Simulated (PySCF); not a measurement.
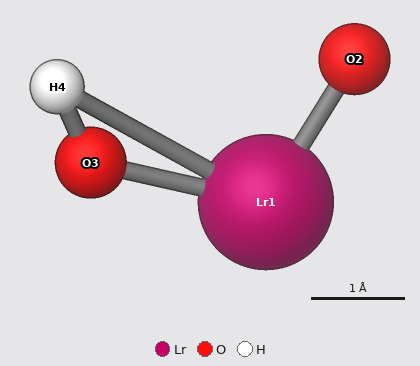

The input geometry of run 1 (ball-and-stick view, seen at a tilt; atoms are numbered from 1 in the order of the input). Sticks mark near contacts. Bond lengths as drawn: H–Lr 2.73 Å, H–O 0.96 Å and Lr–O 1.85 to 2.02 Å.

## What a change does: single-point calculation on LrHO2

System: LrHO2 (Lr(O)(OH)).
Method of run 1: RKS revPBE, Lr Stuttgart RSC 1997 with ECP60, O def2-SVP, H def2-SVP; non-relativistic Hamiltonian with a scalar-relativistic core potential; density fitting (PySCF 2.14.0).

Text and figures count atoms from 1; the logs count them from 0 in places.

Input, run 1:
```python
mol = gto.M(atom='''
Lr    -0.05628    -0.03856    -0.43494
O      1.08247     0.03146     1.01799
O     -1.92453     0.02082     0.33173
H     -2.20228     0.07564     1.25052''',
    basis={'Lr': 'Stuttgart RSC 1997', 'O': 'def2-SVP', 'H': 'def2-SVP'},
    ecp={'Lr': 'Stuttgart RSC 1997'},
    charge=0, spin=0)
mf = dft.RKS(mol, xc='PBE_R,PBE')
mf.grids.atom_grid = (75, 302)  # f atoms: at least (60, 302), unpruned
mf = mf.density_fit()  # Lr AutoAux, O def2-universal-JKFIT, H def2-universal-JKFIT
mf.conv_tol = 1e-08; mf.max_cycle = 55
mf.kernel(dm0)
```

The script is an equivalent of the set-up of the self-consistent field. The run itself was carried out by a driver, which started from the orbitals of the step before it where there was one and computed the further properties.

Command:
```bash
OMP_NUM_THREADS=2 python <driver script>
```

Hardware: 2 threads of Arm Neoverse N1, 54 GiB of memory available, shared host.

Output (run 1):
```
init E= -1160.15826478463
  HOMO = -0.178076630516689  LUMO = -0.124052493403862  gap/eV = 1.47007
cycle= 1 E= -1160.11827291933  delta_E= 0.04  |g|=  1.2  |ddm|= 0.743
  HOMO = -0.200226455882179  LUMO = -0.104004776504421  gap/eV = 2.61833
cycle= 2 E= -1159.30533343232  delta_E= 0.813  |g|= 4.53  |ddm|=  1.9
  HOMO = -0.198563403113355  LUMO = -0.124398267897739  gap/eV = 2.01814
cycle= 3 E= -1160.16445975379  delta_E= -0.859  |g|= 0.401  |ddm|= 1.49
  HOMO = -0.179284311215899  LUMO = -0.120528602187658  gap/eV = 1.59882
cycle= 4 E= -1160.16492338529  delta_E= -0.000464  |g|= 0.202  |ddm|= 0.301
  HOMO = -0.195417740649531  LUMO = -0.120596902039161  gap/eV = 2.03598
cycle= 5 E= -1160.17234163695  delta_E= -0.00742  |g|= 0.0806  |ddm|= 0.259
  HOMO = -0.18952527092438  LUMO = -0.121103079329636  gap/eV = 1.86186
cycle= 6 E= -1160.17324892784  delta_E= -0.000907  |g|= 0.0481  |ddm|= 0.0996
  HOMO = -0.190555390615674  LUMO = -0.121272432545293  gap/eV = 1.88529
cycle= 7 E= -1160.1737148653  delta_E= -0.000466  |g|= 0.00872  |ddm|= 0.0349
  HOMO = -0.190557233014873  LUMO = -0.121048623934399  gap/eV = 1.89143
cycle= 8 E= -1160.17372739559  delta_E= -1.25e-05  |g|= 0.0022  |ddm|= 0.00765
  HOMO = -0.190670015638065  LUMO = -0.121006408148769  gap/eV = 1.89564
cycle= 9 E= -1160.17372840751  delta_E= -1.01e-06  |g|= 0.000316  |ddm|= 0.00247
  HOMO = -0.190694362423416  LUMO = -0.121029970531271  gap/eV = 1.89566
cycle= 10 E= -1160.17372842192  delta_E= -1.44e-08  |g|= 6.26e-05  |ddm|= 0.000388
  HOMO = -0.190688944274832  LUMO = -0.121029137587485  gap/eV = 1.89554
cycle= 11 E= -1160.1737284227  delta_E= -7.89e-10  |g|= 6.6e-06  |ddm|= 7.48e-05
  HOMO = -0.190689737795984  LUMO = -0.121028917738158  gap/eV = 1.89557
Extra cycle  E= -1160.17372842266  delta_E= 4.34e-11  |g|= 1.64e-05  |ddm|= 1.99e-05
converged SCF energy = -1160.17372842266
```

Run 2 used a changed input.

The two runs side by side:

| quantity | run 1 | run 2 |
| --- | --- | --- |
| outcome | converged | converged |
| total energy (hartree) | −1160.173728 | −1159.916870 |
| HOMO (eV) | −5.19 | −5.20 |
| LUMO (eV) | −3.29 | −3.48 |
| dipole moment (D) | 5.26 | 5.11 |
| largest force (eV/Å) | 0.897 | 1.303 |
| SCF iterations | 11 | 11 |
| basis functions | 120 | 120 |
| wall time (shared host) | 16 s | 16 s |

Which change of the input explains these differences?

The change (lines with − go, lines with + come):
```diff
-mf = dft.RKS(mol, xc='PBE_R,PBE')
+mf = dft.RKS(mol, xc='BLYP')
```

The total energies belong to different methods, so their difference says nothing on which is more stable or more accurate. The largest force goes from 0.897 to 1.303 eV/Å. The LUMO goes from −3.29 to −3.48 eV. The dipole moment goes from 5.26 to 5.11 D. The functional changes from PBE_R,PBE to BLYP. The number of SCF iterations is the same.

Output (run 2):
```
init E= -1159.89664597664
  HOMO = -0.175893267862318  LUMO = -0.127973164528502  gap/eV = 1.30397
cycle= 1 E= -1159.86478616389  delta_E= 0.0319  |g|= 1.17  |ddm|= 0.84
  HOMO = -0.21284994333311  LUMO = -0.113351092788019  gap/eV = 2.70750
cycle= 2 E= -1159.14303666909  delta_E= 0.722  |g|= 4.25  |ddm|= 1.87
  HOMO = -0.197368123795293  LUMO = -0.132363337459644  gap/eV = 1.76887
cycle= 3 E= -1159.90430969133  delta_E= -0.761  |g|= 0.468  |ddm|= 1.45
  HOMO = -0.183139492019356  LUMO = -0.127000578301239  gap/eV = 1.52762
cycle= 4 E= -1159.91226637752  delta_E= -0.00796  |g|= 0.149  |ddm|= 0.275
  HOMO = -0.197621771392609  LUMO = -0.12746647486988  gap/eV = 1.90902
cycle= 5 E= -1159.91433824361  delta_E= -0.00207  |g|= 0.108  |ddm|= 0.237
  HOMO = -0.19024488794654  LUMO = -0.127983353795482  gap/eV = 1.69422
cycle= 6 E= -1159.91659559589  delta_E= -0.00226  |g|= 0.0369  |ddm|= 0.126
  HOMO = -0.190923331541741  LUMO = -0.1280292766467  gap/eV = 1.71143
cycle= 7 E= -1159.91683803368  delta_E= -0.000242  |g|= 0.0125  |ddm|= 0.0278
  HOMO = -0.191026533719535  LUMO = -0.127851135002153  gap/eV = 1.71909
cycle= 8 E= -1159.91686734398  delta_E= -2.93e-05  |g|= 0.00338  |ddm|= 0.0101
  HOMO = -0.191208490948915  LUMO = -0.127805878159169  gap/eV = 1.72527
cycle= 9 E= -1159.91686995545  delta_E= -2.61e-06  |g|= 0.000319  |ddm|= 0.00408
  HOMO = -0.191240649674044  LUMO = -0.127838338463878  gap/eV = 1.72526
cycle= 10 E= -1159.91686997398  delta_E= -1.85e-08  |g|= 0.000125  |ddm|= 0.000487
  HOMO = -0.191230263097094  LUMO = -0.127835644533459  gap/eV = 1.72506
cycle= 11 E= -1159.91686997648  delta_E= -2.5e-09  |g|= 1.86e-05  |ddm|= 0.00015
  HOMO = -0.191235430521119  LUMO = -0.127835561784796  gap/eV = 1.72520
Extra cycle  E= -1159.9168699752  delta_E= 1.28e-09  |g|= 8.75e-05  |ddm|= 9.22e-05
converged SCF energy = -1159.9168699752
```
